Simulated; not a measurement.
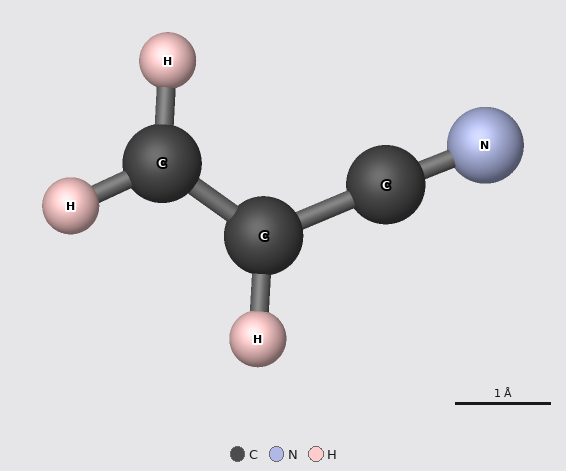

**Figure 1.** The structure as given in the input (ball-and-stick view, seen at a tilt). Bond lengths as drawn: C–C 1.33 to 1.42 Å, C–H 1.08 Å and C–N 1.15 Å.

**Geometry relaxation of C3H3N**

C3H3N, SMILES C=CC#N, computed with B3LYP/6-31G*, RKS.

The geometry comes from this level: PBE0-D4/def2-TZVP. Figures and captions count atoms from 1; the log counts them from 0 in places.

**Input**
```yaml
crystal:
  periodic: [false, false, false]
  atoms:
    - {symbol: C, position_ang: [-0.540840, 0.829550, -0.350560]}
    - {symbol: C, position_ang: [0.371580, 0.105220, 0.289410]}
    - {symbol: C, position_ang: [0.413320, -1.315880, 0.218830]}
    - {symbol: "N", position_ang: [0.465120, -2.465750, 0.175380]}
    - {symbol: H, position_ang: [-1.304630, 0.366690, -0.963300]}
    - {symbol: H, position_ang: [-0.540500, 1.909410, -0.272510]}
    - {symbol: H, position_ang: [1.135950, 0.570750, 0.902750]}
basis:
  gaussian: {orbitals: "6-31G*"}
hamiltonian: {xc: {name: B3LYP}}
relax: {f_tol: 0.002}
output: {orbitals: {seedname: orbitals}}
```

Hardware: 1 thread of Arm Neoverse V1, 24 GiB of memory available, shared host.

Command:
```bash
dft run run.yaml --threads 1 --pin off --max-ram 3480MiB --events-out events.jsonl --progress --plain --runs-dir runs
```

**Output**
```
The last accepted step is kept in runs//last_step.txt (removed where the run ends without a failure and the disk answers)
Functional definition: B3LYP
  name "B3LYP"
  parameter a0 = 0.2
  parameter ax = 0.72
  parameter ac = 0.81
  exchange = (1 - a0 - ax)*slater_x + ax*b88_x + a0*exact_x
  correlation = (1 - ac)*vwn_rpa_c + ac*lyp_c
747 factors; integrals over basis functions are off by at most 4.0e-4 eV
mean field evaluation 1: about -4643.6097 eV, gradient 4.7e1 eV
mean field evaluation 2: about -4637.5976 eV, gradient 7.0e1 eV
mean field evaluation 4: about -4648.5460 eV, gradient 1.7e0 eV
mean field evaluation 8: about -4648.5499 eV, gradient 1.0e-1 eV
mean field -4648.54993830 eV, -170.8310593322 hartree, gradient 5.2e-6 eV, S^2 0.000000; 0 other end points of the search recorded, 0 dependent functions left out
the calculation of the forces begins
reference -4648.55010776 eV, -170.8310655597 hartree; 14, 14 occupied and 52, 52 virtual orbitals, 747 factors
relax step   1: F+E_penalty+E_count = -4648.54993830 eV  Δ(F+E_penalty+E_count) = +0.000e0 eV  max|allowed force component| = 1.464e0 eV/Å  Δτ_max = 0.0000 Å  (25 SCF iters, accepted)
these checks for a lower state are left out or cut short: starts, cluster_reference, orbital_swaps, neighbouring_geometries, increment
747 factors; integrals over basis functions are off by at most 4.0e-4 eV
mean field evaluation 16: about -4648.5624 eV, gradient 1.1e0 eV
mean field -4648.56290375 eV, -170.8315358038 hartree, gradient 3.6e-5 eV, S^2 0.000000; 0 other end points of the search recorded, 0 dependent functions left out
the calculation of the forces begins
reference -4648.56307359 eV, -170.8315420453 hartree; 14, 14 occupied and 52, 52 virtual orbitals, 747 factors
relax step   2: F+E_penalty+E_count = -4648.56290375 eV  Δ(F+E_penalty+E_count) = -1.297e-2 eV  max|allowed force component| = 1.851e-1 eV/Å  Δτ_max = 0.0188 Å  (25 SCF iters, accepted)
these checks for a lower state are left out or cut short: starts, cluster_reference, orbital_swaps, neighbouring_geometries, increment
747 factors; integrals over basis functions are off by at most 4.0e-4 eV
mean field -4648.56317159 eV, -170.8315456466 hartree, gradient 8.0e-5 eV, S^2 0.000000; 0 other end points of the search recorded, 0 dependent functions left out
the calculation of the forces begins
reference -4648.56334150 eV, -170.8315518905 hartree; 14, 14 occupied and 52, 52 virtual orbitals, 747 factors
relax step   3: F+E_penalty+E_count = -4648.56317159 eV  Δ(F+E_penalty+E_count) = -2.678e-4 eV  max|allowed force component| = 2.280e-2 eV/Å  Δτ_max = 0.0029 Å  (20 SCF iters, accepted)
these checks for a lower state are left out or cut short: starts, cluster_reference, orbital_swaps, neighbouring_geometries, increment
747 factors; integrals over basis functions are off by at most 4.0e-4 eV
mean field -4648.56318126 eV, -170.8315460020 hartree, gradient 1.2e-5 eV, S^2 0.000000; 0 other end points of the search recorded, 0 dependent functions left out
the calculation of the forces begins
reference -4648.56335118 eV, -170.8315522464 hartree; 14, 14 occupied and 52, 52 virtual orbitals, 747 factors
relax step   4: F+E_penalty+E_count = -4648.56318126 eV  Δ(F+E_penalty+E_count) = -9.671e-6 eV  max|allowed force component| = 5.158e-3 eV/Å  Δτ_max = 0.0009 Å  (19 SCF iters, accepted)
these checks for a lower state are left out or cut short: starts, cluster_reference, orbital_swaps, neighbouring_geometries, increment
747 factors; integrals over basis functions are off by at most 4.0e-4 eV
mean field evaluation 32: about -4648.5632 eV, gradient 1.9e-5 eV
mean field -4648.56318299 eV, -170.8315460657 hartree, gradient 1.9e-5 eV, S^2 0.000000; 0 other end points of the search recorded, 0 dependent functions left out
the calculation of the forces begins
reference -4648.56335291 eV, -170.8315523101 hartree; 14, 14 occupied and 52, 52 virtual orbitals, 747 factors
relax step   5: F+E_penalty+E_count = -4648.56318299 eV  Δ(F+E_penalty+E_count) = -1.734e-6 eV  max|allowed force component| = 3.511e-3 eV/Å  Δτ_max = 0.0006 Å  (19 SCF iters, accepted)
these checks for a lower state are left out or cut short: starts, cluster_reference, orbital_swaps, neighbouring_geometries, increment
747 factors; integrals over basis functions are off by at most 4.0e-4 eV
mean field -4648.56318376 eV, -170.8315460939 hartree, gradient 1.9e-5 eV, S^2 0.000000; 0 other end points of the search recorded, 0 dependent functions left out
the calculation of the forces begins
reference -4648.56335368 eV, -170.8315523384 hartree; 14, 14 occupied and 52, 52 virtual orbitals, 747 factors
relax step   6: F+E_penalty+E_count = -4648.56318376 eV  Δ(F+E_penalty+E_count) = -7.660e-7 eV  max|allowed force component| = 1.719e-3 eV/Å  Δτ_max = 0.0005 Å  (19 SCF iters, accepted)
```

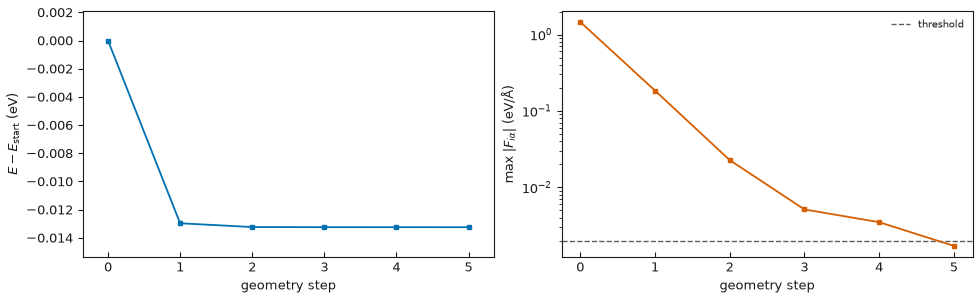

**Figure 2.** Progress of the relaxation, step by step (the first geometry is step 0 here and step 1 in the log).

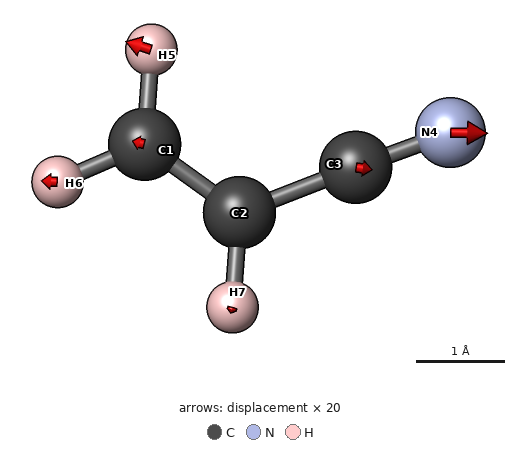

**Figure 3.** The starting structure with the displacements as red arrows, magnified 20 times (ball-and-stick view, seen at a tilt). The two geometries are laid on each other by the best rigid fit. The largest move after the best rigid fit is that of N4, 0.022 Å. By element the largest moves are N 0.022 Å, H 0.016 Å, C 0.010 Å. Among the contacts that change: C3–N4 1.152 → 1.163 Å, C1–C2 1.329 → 1.339 Å, C2–C3 1.423 → 1.431 Å. The energy falls by 0.013 eV in 5 geometry steps. The largest force component goes from 1.5 to 0.0017 eV/Å. (Atoms are counted from 1 in the order of the input.)

```
747 factors; integrals over basis functions are off by at most 4.0e-4 eV
mean field -4648.56318376 eV, -170.8315460939 hartree, gradient 1.9e-5 eV, S^2 0.000000; 1 other end points of the search recorded, 0 dependent functions left out
the calculation of the forces begins
reference -4648.56335368 eV, -170.8315523384 hartree; 14, 14 occupied and 52, 52 virtual orbitals, 747 factors
Total energy: -4648.56335368 eV, -170.8315523384 hartree
Atom 0 at    -0.544533     0.835825    -0.353039 Å, force    -0.000988     0.000896     0.000169 eV/Å
Atom 1 at     0.373362     0.104242     0.290453 Å, force    -0.000522    -0.001581     0.001719 eV/Å
Atom 2 at     0.417595    -1.324558     0.221403 Å, force    -0.000511     0.001604    -0.001273 eV/Å
Atom 3 at     0.472339    -2.486001     0.179502 Å, force     0.000586    -0.000389     0.000535 eV/Å
Atom 4 at    -1.313000     0.379021    -0.968699 Å, force     0.000541    -0.000163    -0.000197 eV/Å
Atom 5 at    -0.544111     1.918303    -0.274484 Å, force     0.000454    -0.000274    -0.000295 eV/Å
Atom 6 at     1.138347     0.573157     0.904863 Å, force     0.000441    -0.000093    -0.000659 eV/Å
Dipole moment:    -0.096071     0.802540    -0.015076 e Å
```

**Trajectory as extended XYZ (Å, eV, eV/Å), 6 frames, from step=1 to step=6**
```
7
Properties=species:S:1:pos:R:3:forces:R:3 step=1 energy=-4648.54994
C    -0.5408    0.8296   -0.3506   -0.2947   0.2622  -0.2047
C     0.3716    0.1052    0.2894    0.3109  -0.0678   0.2312
C     0.4133   -1.3159    0.2188   -0.0330   1.1133   0.0548
N     0.4651   -2.4657    0.1754    0.0652  -1.4639  -0.0558
H    -1.3046    0.3667   -0.9633   -0.0792   0.0033  -0.0597
H    -0.5405    1.9094   -0.2725   -0.0323   0.0987  -0.0176
H     1.1360    0.5707    0.9028    0.0631   0.0542   0.0518
7
Properties=species:S:1:pos:R:3:forces:R:3 step=2 energy=-4648.56290
C    -0.5438    0.8351   -0.3524   -0.0469   0.0381  -0.0328
C     0.3732    0.1052    0.2908    0.0555   0.0006   0.0418
C     0.4167   -1.3214    0.2210    0.0088  -0.1851  -0.0064
N     0.4701   -2.4837    0.1778   -0.0031   0.1002   0.0049
H    -1.3105    0.3753   -0.9670   -0.0210   0.0037  -0.0158
H    -0.5443    1.9170   -0.2750   -0.0056   0.0249  -0.0023
H     1.1386    0.5726    0.9049    0.0122   0.0176   0.0105
7
Properties=species:S:1:pos:R:3:forces:R:3 step=3 energy=-4648.56317
C    -0.5445    0.8359   -0.3529    0.0085  -0.0106   0.0057
C     0.3736    0.1046    0.2909   -0.0038   0.0125  -0.0014
C     0.4174   -1.3238    0.2214   -0.0008  -0.0228  -0.0027
N     0.4713   -2.4853    0.1787    0.0011   0.0082   0.0015
H    -1.3121    0.3775   -0.9682   -0.0048   0.0036  -0.0033
H    -0.5448    1.9183   -0.2751    0.0002   0.0042   0.0002
H     1.1390    0.5728    0.9052   -0.0003   0.0049   0.0001
7
Properties=species:S:1:pos:R:3:forces:R:3 step=4 energy=-4648.56318
C    -0.5445    0.8359   -0.3528    0.0028  -0.0052   0.0014
C     0.3734    0.1045    0.2909   -0.0002   0.0014  -0.0013
C     0.4175   -1.3243    0.2214   -0.0019   0.0004  -0.0007
N     0.4718   -2.4857    0.1789    0.0013  -0.0004   0.0009
H    -1.3126    0.3781   -0.9684   -0.0010   0.0028  -0.0005
H    -0.5444    1.9184   -0.2750    0.0001   0.0000   0.0006
H     1.1387    0.5731    0.9051   -0.0011   0.0010  -0.0004
7
Properties=species:S:1:pos:R:3:forces:R:3 step=5 energy=-4648.56318
C    -0.5446    0.8358   -0.3529    0.0035  -0.0029   0.0022
C     0.3733    0.1043    0.2908   -0.0005   0.0008  -0.0011
C     0.4176   -1.3244    0.2214   -0.0015  -0.0001  -0.0008
N     0.4721   -2.4859    0.1791    0.0010  -0.0002   0.0007
H    -1.3128    0.3787   -0.9685   -0.0021  -0.0009  -0.0015
H    -0.5443    1.9183   -0.2749    0.0007   0.0028   0.0010
H     1.1386    0.5731    0.9050   -0.0011   0.0006  -0.0005
7
Properties=species:S:1:pos:R:3:forces:R:3 step=6 energy=-4648.56318
C    -0.5445    0.8358   -0.3530   -0.0010   0.0009   0.0002
C     0.3734    0.1042    0.2905   -0.0005  -0.0016   0.0017
C     0.4176   -1.3246    0.2214   -0.0005   0.0016  -0.0013
N     0.4723   -2.4860    0.1795    0.0006  -0.0004   0.0005
H    -1.3130    0.3790   -0.9687    0.0005  -0.0002  -0.0002
H    -0.5441    1.9183   -0.2745    0.0005  -0.0003  -0.0003
H     1.1383    0.5732    0.9049    0.0004  -0.0001  -0.0007
```

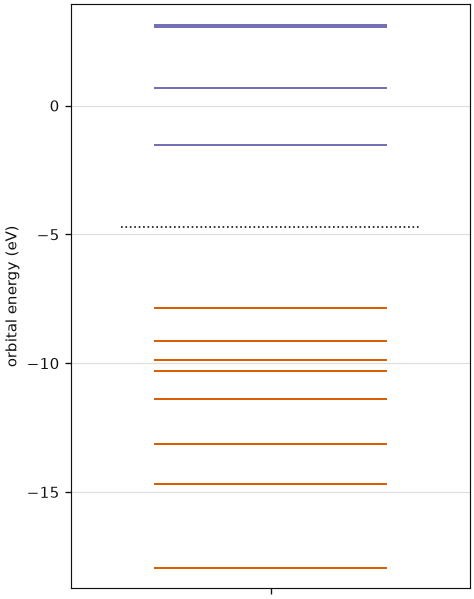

**Figure 4.** Orbital energies near the frontier; the dotted line parts filled from empty levels, and levels within 0.02 eV of each other stand side by side. Highest filled −7.87 eV, lowest empty −1.53 eV, 6.34 eV apart.

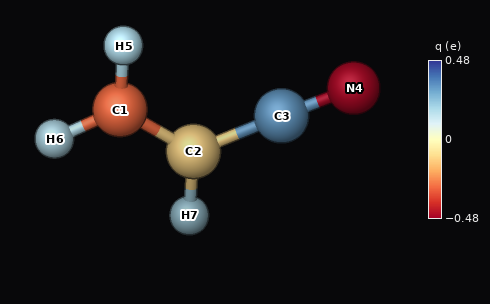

**Figure 5.** Mulliken charges, as the colour of each atom (ball-and-stick view, seen at a tilt; atoms are numbered from 1 in the order of the input). By element: C −0.29 to +0.31, N −0.46 and H +0.17 to +0.19 e.

**Key numbers**

| quantity | value |
| --- | --- |
| outcome | converged |
| total energy | −170.831552 hartree |
| basis functions | 66 |
| largest force | 0.002 eV/Å |
| SCF solution under orbital rotations | stable |
| HOMO | −7.87 eV |
| LUMO | −1.53 eV |
| dipole moment | 3.88 D |
| wall time | 13 s |
| peak memory | 0.12 GiB |
